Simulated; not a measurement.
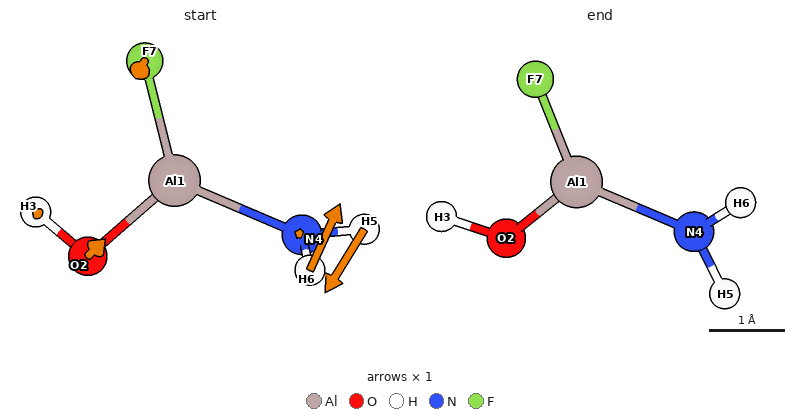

The structure of AlNH3OF before (left) and after (right) a relaxation, at one scale. The orange arrows give the displacements, at their true length.

Style: ball-and-stick. Shown at a tilt.

The run prepares the start of a later molecular dynamics calculation, from a guessed geometry.

These are results of an electronic-structure code, RKS B3LYP-D4/def2-SVP, not measurements. Set-up: no spin polarisation; force threshold 0.02 eV/Å; at most 40 steps.

Summarise the run.

Answer. Over 11 accepted moves (12 points after the start) the energy falls by 83.0 kJ/mol. Largest force component: 2.1 eV/Å at the start, 0.00089 eV/Å at the end. The line search rejected the trial step at point 10 of the run, counted from 0. The largest moves after the best rigid fit, 1.03 Å, are those of H5 and H6. By element the largest moves are H 1.03 Å, F 0.51 Å, O 0.42 Å, N 0.12 Å, Al 0.06 Å. Among the contacts that change: Al1–N4 1.920 → 1.757 Å, Al1–O2 1.780 → 1.695 Å, O2–H3 1.010 → 0.960 Å, N4–H5 1.060 → 1.014 Å. Bond angles that change, for instance: Al1–O2–H3 109.5° → 125.9°, H5–N4–H6 120.0° → 110.6°, Al1–N4–H6 120.0° → 125.0°. Among other motions, groups turn about Al1–N4 by about 90°.

Time and hardware: the B3LYP-D4/def2-SVP relaxation behind this (7 atoms in its input) needed 37 s (wall time) on one thread of Arm Neoverse V1, with a peak memory of 0.16 GiB. Command: `dft run input.yaml --threads 1 --pin off --max-ram 2048MiB --backend cpu --events-out ev --progress --plain --runs-dir out`. The host was shared, and the program was a development build.
